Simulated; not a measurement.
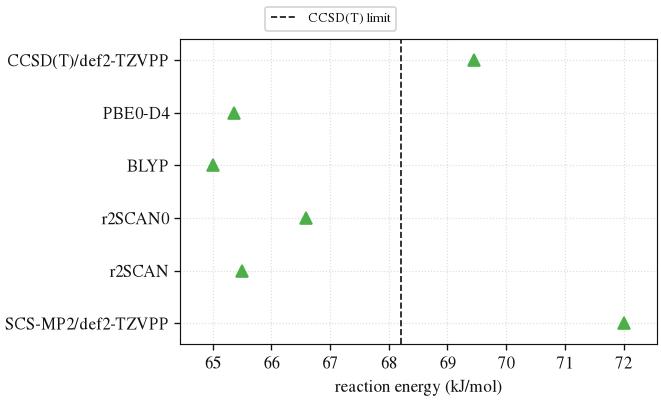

Electronic reaction energy of C₂H₉NOSi (CN(C)[SiH2]O) + CH₃Cl (CCl) → CH₅ClOSi (O[SiH2]CCl) + C₂H₇N (CNC) (SMILES in brackets) at several levels (functionals in def2-TZVPP unless a basis is named), isolated molecules at PBE0-D4 triple-zeta geometries, minima by their frequencies, no zero-point or thermal terms. The line is frozen-core CCSD(T) at the basis limit (MP2 extrapolated from triple and quadruple zeta, plus CCSD(T) less MP2 in a smaller set). No dispersion term is added to BLYP, r2SCAN0 and r2SCAN. The distance of CCSD(T)/def2-TZVPP and SCS-MP2/def2-TZVPP to the limit includes basis error.

What do zero-point energy and temperature add?

Answer. Zero-point change 0.9 kJ/mol; at 298.15 K and 1 bar the CCSD(T) limit plus thermal terms gives an enthalpy of reaction of 68.0 and a free energy of 66.2 kJ/mol (harmonic PBE0-D4 modes, ideal gas).

What range do the values span, the line included?

Answer. From 65.0 kJ/mol (BLYP) to 72.0 kJ/mol (SCS-MP2/def2-TZVPP).

Known limits of this run: one conformer of each flexible molecule.
